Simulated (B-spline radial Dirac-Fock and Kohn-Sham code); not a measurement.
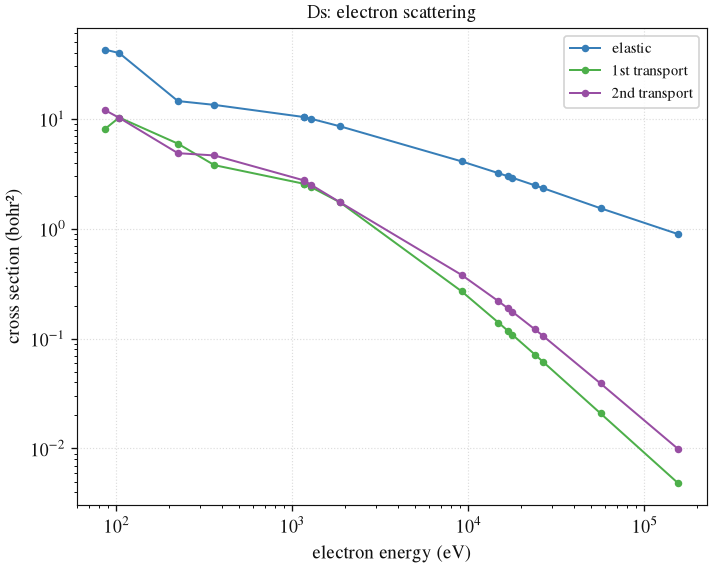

Integrated elastic and transport cross sections for electrons against energy. Species: the darmstadtium atom. Computed with a radial B-spline solver: Dirac partial waves in the static Dirac–Fock field with Furness–McCarthy exchange, no polarisation or absorption.

> Why does the transport cross section fall faster?

It weights each event by 1 − cos θ, and fast electrons are deflected by small angles: at 155 keV it is 180 times smaller than the elastic one.

> What are the elastic and first transport cross sections at 104 eV?

39.7 and 10.3 bohr².
